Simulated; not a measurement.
Single-point calculation of CF₃

The run: single-point calculation of CF₃, multiplicity 2. Method and program: BLYP/def2-SVP, UKS.

The geometry was optimised with wB97X-V/def2-SVP.

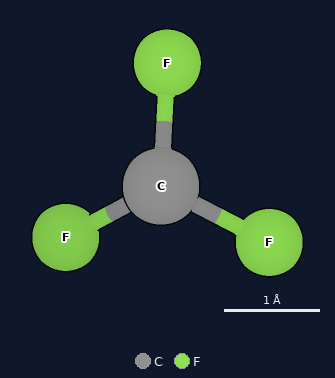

Fig. 1: The input geometry (ball-and-stick view, seen at a tilt).

Results in brief:

```csv
quantity,value
outcome,converged
total energy,−337.271255 hartree
basis functions,56
⟨S²⟩,0.751
SCF solution under orbital rotations,stable
hardware,"1 thread of Intel Xeon @ 2.50GHz (Skylake/Cascade Lake), 64 GiB of memory available, shared host"
wall time,1.2 s
peak memory,0.11 GiB
```

Input file:
```yaml
crystal:
  periodic: [false, false, false]
  atoms:
    - {symbol: C, position_ang: [0.011192, 0.588562, -0.326216]}
    - {symbol: F, position_ang: [-0.700844, 0.402361, -1.417313]}
    - {symbol: F, position_ang: [-0.566455, 1.452043, 0.481797]}
    - {symbol: F, position_ang: [1.242797, 0.952324, -0.614428]}
basis:
  gaussian: {orbitals: def2-SVP}
magnetization: {spin_polarized: true, initial_magnetization: 1}
hamiltonian: {xc: {name: BLYP}}
```

Run as:
```bash
dft run job.yaml --threads 1 --pin off --max-ram 3480MiB --events-out events.jsonl --progress --plain --runs-dir runs
```

Log:
```
Functional definition: BLYP
  name "BLYP"
  parameter beta = 0.0042
  parameter a = 0.04918
  parameter b = 0.132
  parameter c = 0.2533
  parameter d = 0.349
  exchange = b88_x(beta = beta)
  correlation = lyp_c(a = a, b = b, c = c, d = d)
602 factors; their error is unknown
mean field evaluation 1: about -9176.1314 eV, gradient 2.4e1 eV
mean field evaluation 2: about -9173.2949 eV, gradient 3.9e1 eV
mean field evaluation 4: about -9177.6607 eV, gradient 5.4e-1 eV
mean field evaluation 8: about -9177.6182 eV, gradient 7.2e-2 eV
mean field -9177.61823039 eV, -337.2712491539 hartree, gradient 5.0e-5 eV, S^2 0.751053; 0 other end points of the search recorded, 0 dependent functions left out
reference -9177.61837614 eV, -337.2712545100 hartree; 17, 16 occupied and 39, 40 virtual orbitals, 602 factors
Total energy: -9177.61837614 eV, -337.2712545100 hartree
```
